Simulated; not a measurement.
# Calculations on AlBNH$_{7}$O

## 1. Relaxation

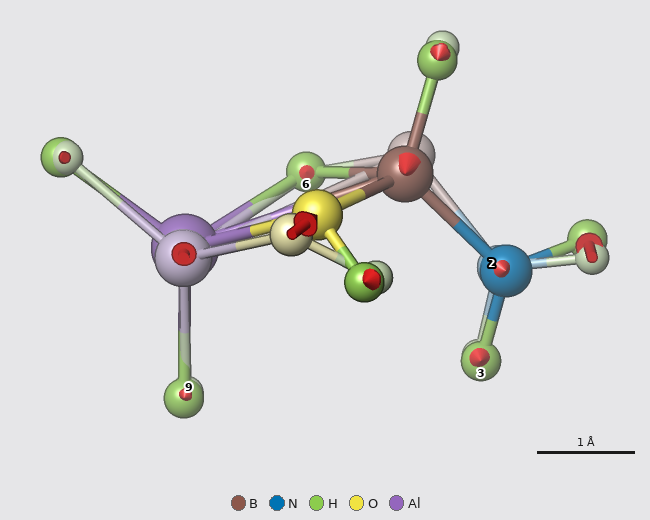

A relaxation of AlBNH7O. The starting structure is drawn faded, the final one solid; red arrows show the displacements, at their true length. The two geometries are superimposed by the best rigid fit.

The picture is a ball-and-stick view, seen face on.

The run was meant to prepare an end point of a later path (reaction) calculation, from a guessed geometry; whether the relaxed structure still is that end point isn't judged here.

The calculation used RKS revPBE-D4/def2-SVP. (no spin polarisation; force threshold 0.03 eV/Å; at most 50 steps)

What happened in the run?

Over 19 accepted moves (22 points after the start) the energy falls by 39.4 kJ/mol. The largest force component goes from 2.1 to 0.029 eV/Å. The line search rejected the trial steps at points 4, 12, 17 of the run, counted from 0. The largest move after the best rigid fit is that of an H atom, 0.69 Å. By element the largest moves are H 0.69 Å, B 0.54 Å, O 0.54 Å, Al 0.35 Å, N 0.18 Å. Among the contacts that change: B–O 2.602 → 1.575 Å, Al–H 2.075 → 1.744 Å, Al–B 2.696 → 2.394 Å, B–H 1.239 → 1.407 Å. Bond angles that change, for instance: H–B–H 120.7° → 101.6°, Al–O–H 112.1° → 124.3°, O–Al–H 119.2° → 110.1°. Among other motions, torsion angles change about Al–O by about 55°. The run took 44 s on 2 threads of Arm Neoverse V1 (shared host), peak memory 0.15 GiB.

## 2. Relaxation

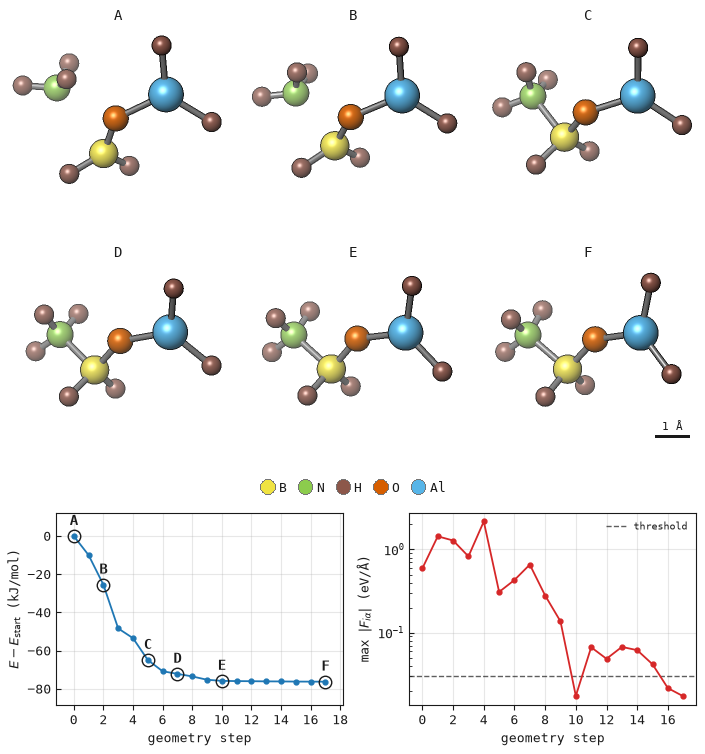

Frames of a relaxation of AlBNH$_{7}$O, marked on the history of the run. The picture is a ball-and-stick view, seen at a tilt.

The run was meant to prepare an end point of a later path (reaction) calculation, from a guessed geometry; whether the relaxed structure still is that end point isn't judged here.

These are results of RKS revPBE-D4/def2-SVP, not measurements. (no spin polarisation; force threshold 0.03 eV/Å; at most 50 steps)

Q: Describe the path.

A: The largest move after the best rigid fit is that of an H atom, 0.98 Å. By element the largest moves are H 0.98 Å, B 0.75 Å, O 0.70 Å, N 0.44 Å, Al 0.16 Å. Some distances before and after: B–N 2.740 → 1.685 Å, B–O 1.392 → 1.441 Å, Al–O 1.744 → 1.706 Å, B–H 1.222 → 1.242 Å. New bonds form, among them: B–N (2.74 → 1.69 Å). Bond angles that change, for instance: B–O–Al 135.4° → 147.6°, H–B–H 121.7° → 113.5°, H–B–O 119.9° → 115.9°. The energy falls by 76.2 kJ/mol in 17 geometry steps. Largest force component: 0.59 eV/Å at the start, 0.017 eV/Å at the end. The forces were under the threshold at step 10 (counted from 0), but the run went on from there. From step 0 to 2: an H atom moves most (0.36 Å), energy −25.5 kJ/mol. From step 2 to 5: an H atom moves most (0.35 Å), energy −39.4 kJ/mol. From step 5 to 7: an H atom moves most (0.39 Å), energy −7.25 kJ/mol. From step 7 to 10: an H atom moves most (0.35 Å), energy −3.67 kJ/mol. From step 10 to 17: an H atom moves most (0.40 Å), energy −0.42 kJ/mol.

Limits of the set-up: the start holds two separate molecules, 2.2 Å apart at their closest, whose relative position is a soft coordinate.

## 3. Path

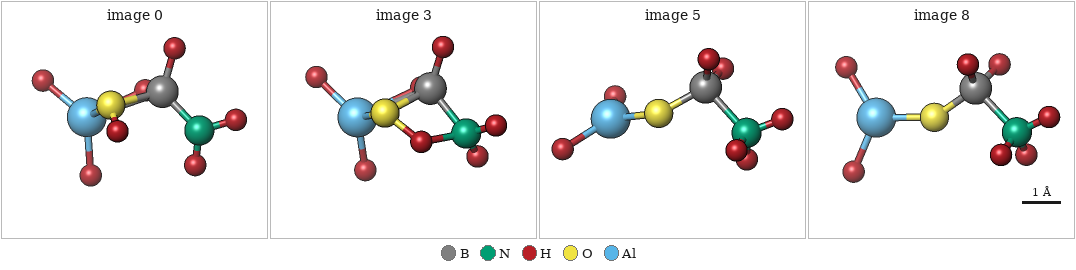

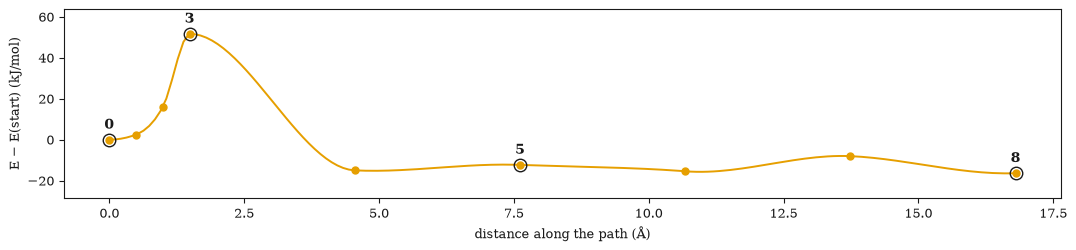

A search for the minimum-energy path of AlBNH7O by the nudged elastic band. Images are numbered from 0 (start) to 8 (end). Style: ball-and-stick. Shown at a tilt.

Level of theory: RKS revPBE-D4/def2-SVP. Set-up: 7 movable images; climbing image; force threshold 0.05 eV/Å; iteration limit 60; starting path through a guess of the saddle point.

### What happens along the path, and what is the barrier?

Forward barrier 51.7 kJ/mol, backward barrier 68.0 kJ/mol, with image 3 at the top; the reaction energy is −16.3 kJ/mol. The profile has 3 maxima (images 3, 5, 7) with a dip at image 4, 6 (−14.9 kJ/mol, −15.4 kJ/mol), so the process runs in steps. The path has more than one stage, and so few images may leave a stage unresolved. Breaking: Al–H (1.74 → 3.61 Å), H–O (0.98 → 2.67 Å). Forming: H–N (2.43 → 1.03 Å). The band converged in 60 iterations. The largest component of the band force went from 25 to 0.033 eV/Å. The climbing image converged on the top of the path. Its vibrational analysis gives one imaginary mode (1279i cm⁻¹), as a transition state must have.

The run took 10 min on 2 threads of Arm Neoverse V1 (shared host), peak memory 0.13 GiB.
